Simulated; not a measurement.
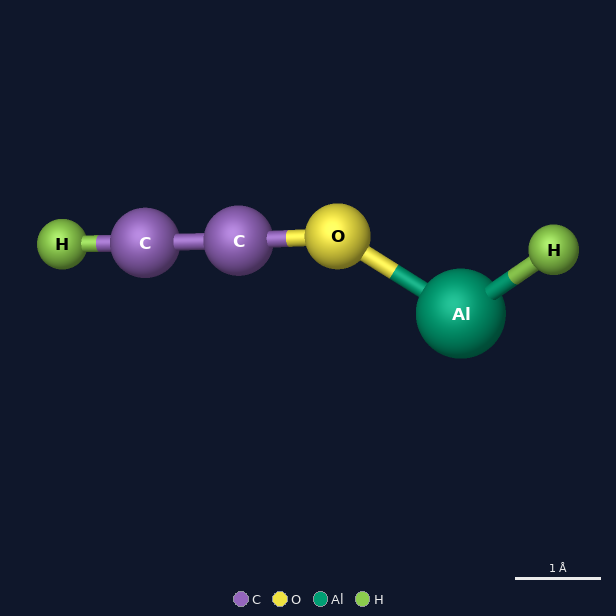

Rendered structure (ball-and-stick style).

The species is neutral and a spin doublet. The computed structure is the end point of a PBE0-D4/def2-TZVP optimisation. No frequency run is at hand to confirm it as a minimum.

Description:

Formula C2H2AlO. The point group is Cs. It is an open-shell species. All atoms lie on one plane. Coordination: 2 C linear; 1 O bent; 1 Al bent.

More results for the same structure follow; atom numbers are the same in all pictures, views and colours differ.

## Geometry

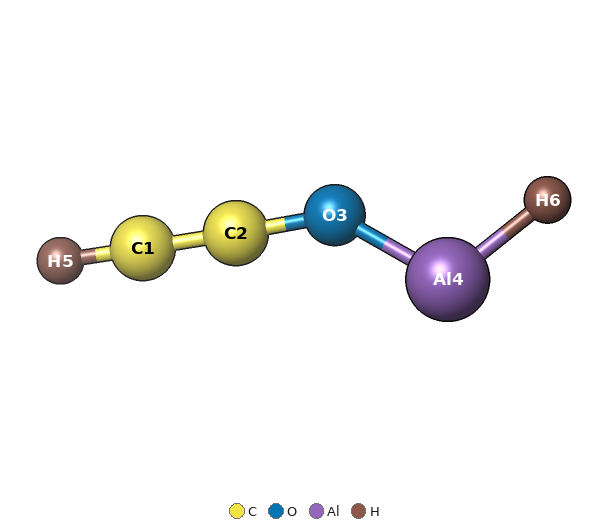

The atoms are numbered. No frequency run is at hand to confirm it as a minimum.

Give these bond angles: C2–C1–H5, C1–C2–O3, C2–O3–Al4, O3–Al4–H6.

```csv
angle,degrees
C2–C1–H5,179.5
C1–C2–O3,178.8
C2–O3–Al4,140.4
O3–Al4–H6,110.5
```

## Electronic properties

No frequency run is at hand to confirm it as a minimum. Method: UKS PBE0-D4/def2-TZVPP.

> What is the ⟨S²⟩ of the determinant?

0.754.

> Estimate the HOMO energy (Kohn–Sham orbital).

−6.26 eV.

## Dipole moment

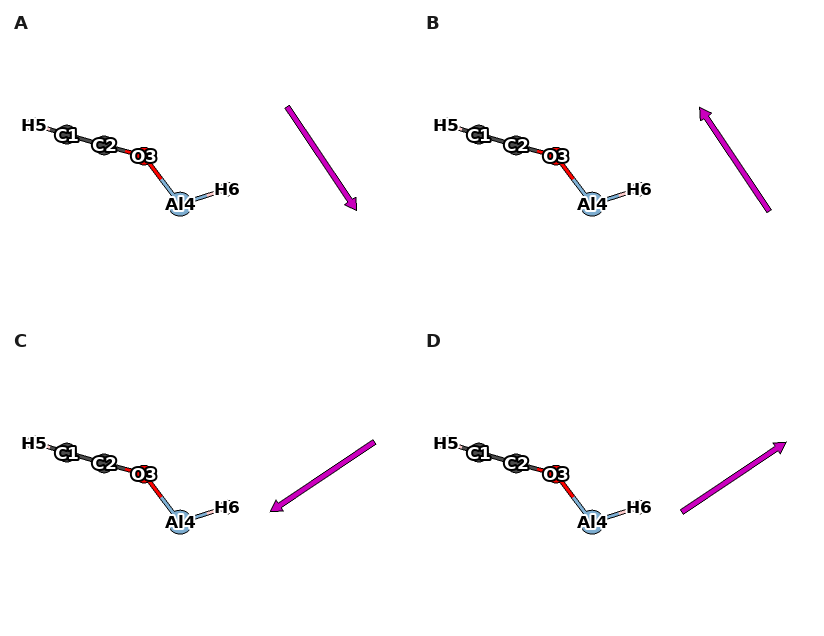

The same molecule four times, each with an arrow. No frequency run is at hand to confirm it as a minimum. Method: UKS PBE0-D4/def2-TZVP.

> Which arrow points along the dipole moment, from the negative to the positive end?

A. The dipole moment is 2.05 D; it points from the side of H5 to the side of H6 (the outermost atoms at the two ends).

## Charges

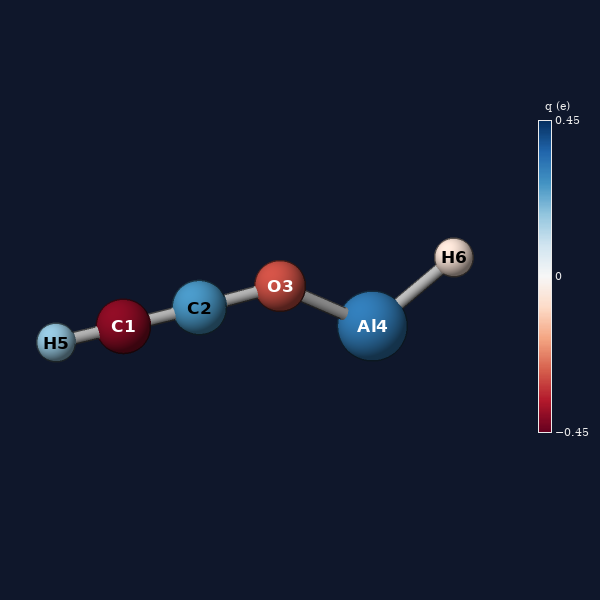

Atoms are coloured by their Mulliken charges. No frequency run is at hand to confirm it as a minimum. Properties computed with UKS PBE0-D4/def2-TZVP.

List the Mulliken charges.

| atom | value (e) |
| --- | --- |
| C1 | −0.40 |
| C2 | 0.26 |
| O3 | −0.29 |
| Al4 | 0.31 |
| H5 | 0.17 |
| H6 | −0.06 |

Mulliken values depend strongly on the basis set and can even reverse the polarity of a bond.

Wall-clock times with 6 atoms in the input: PBE0-D4/def2-TZVPP, 2.8 s; PBE0-D4/def2-TZVP, 27 s. They ran on 2 threads of Intel Xeon Platinum 8375C. Launch command: `dft run in.yaml --threads 2 --pin off --events-out ev --progress --plain --max-ram 4352MiB`. Each time covers all that its run computed. The hosts were shared, so the times are rough. The program was a development build.
